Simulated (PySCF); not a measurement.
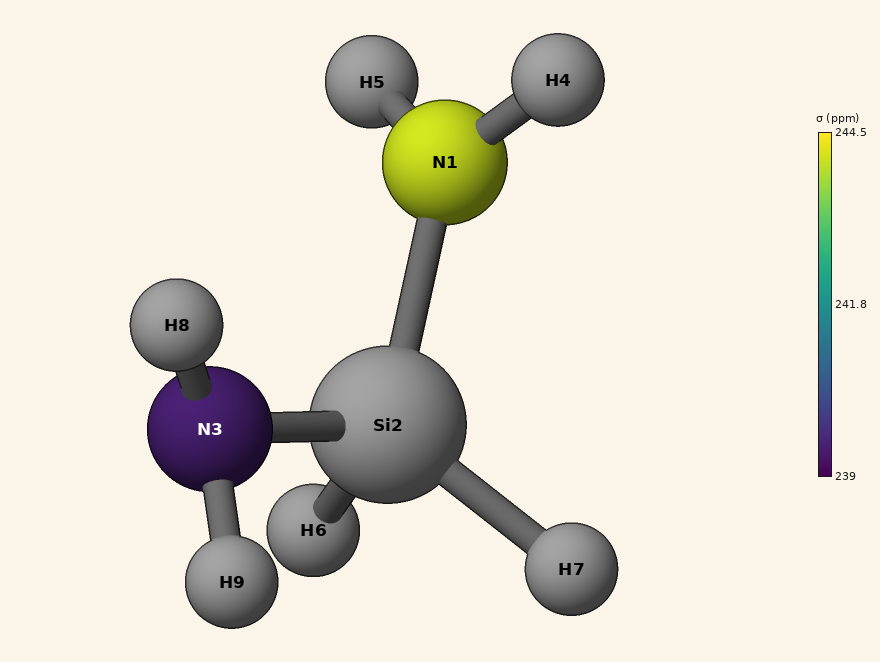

Atoms are coloured by their isotropic NMR shieldings (N only, the others grey). Geometry: a frame of a GFN2-xTB molecular-dynamics simulation, not a minimum. Properties computed with GIAO PBE0/pcSseg-1 NMR shielding, non-relativistic, gas phase (PySCF 2.14.0).

Give the isotropic NMR shieldings of the N atoms atom by atom.

```tsv
atom	σ (ppm)
N1	244.0
N3	239.5
```

Timing: the PBE0/pcSseg-1 NMR shielding run behind this (9 atoms in its input) took 9.4 s (wall time) on one thread (processor not recorded).
